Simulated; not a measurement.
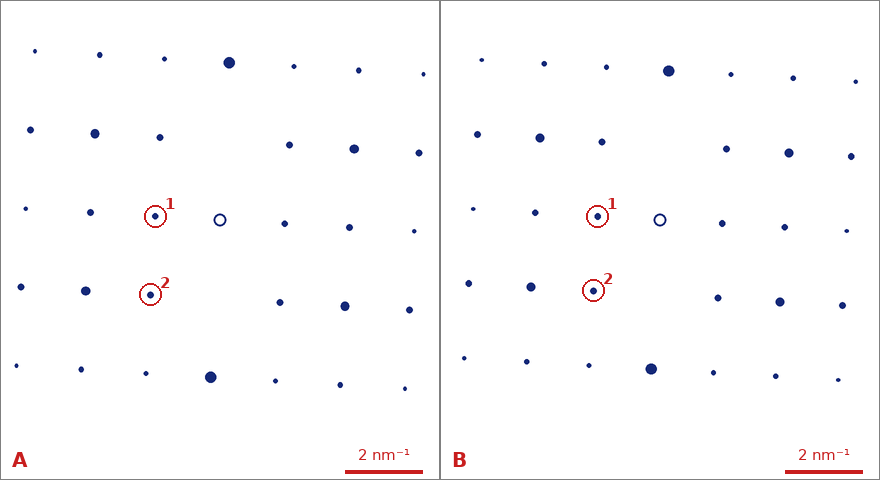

Kinematic electron diffraction patterns (300 kV, B = 0.5 Å², same scale) along [100] of the run's own cell, for the start and the end of one relaxation of CdP3 with DFT PBE, scalar-relativistic, plane waves, PAW. k mesh 6×6×8. The start is a generated model structure, and the relaxation ends in the nearest stationary point of its symmetry, not necessarily the ground state. Spot 1 is 0 -1 0 and spot 2 is 0 -1 -1 in both.

Start structure:

```
Cd P
1.0
     6.84483    0.00000    0.00000
    -3.42242    5.92780    0.00000
     0.00000    0.00000    4.88323
Cd P
2 6
Direct
  0.33333 0.66667 0.25000
  0.66667 0.33333 0.75000
  0.89095 0.78191 0.25000
  0.10905 0.89095 0.75000
  0.21809 0.10905 0.25000
  0.10905 0.21809 0.75000
  0.89095 0.10905 0.25000
  0.78191 0.89095 0.75000
```

> Which pattern belongs to the start structure, and which to the relaxed one?

A is the start: its cell gives d(1) = 5.928 Å, d(2) = 3.769 Å and an angle of 50.5°. B is the relaxed structure, with d(1) = 6.163 Å (+4.0 %), d(2) = 3.952 Å (+4.9 %) and 50.1°.

> Summarise the relaxation behind the change.

The volume changed by +14.0 % to 28.24 Å³ an atom; with the mean shift removed, the atoms moved by up to 0.08 Å relative to the cell; the space group stayed P6_3/mmc (No. 194); the free energy fell by 27 meV an atom. Relaxed cell: a = 7.116 Å, b = 7.116 Å, c = 5.151 Å, α = 90.00°, β = 90.00°, γ = 120.00°.

Run time: the PBE cell relaxation behind this (8 atoms in its input) took 3.8 min on one thread of Arm Neoverse V1, with a peak memory of 0.58 GiB. Command: `dft run input.yaml --threads 1 --pin off --max-ram 2560MiB --backend cpu --events-out ev --progress --plain --runs-dir out`. The host was shared, and the program was a development build.
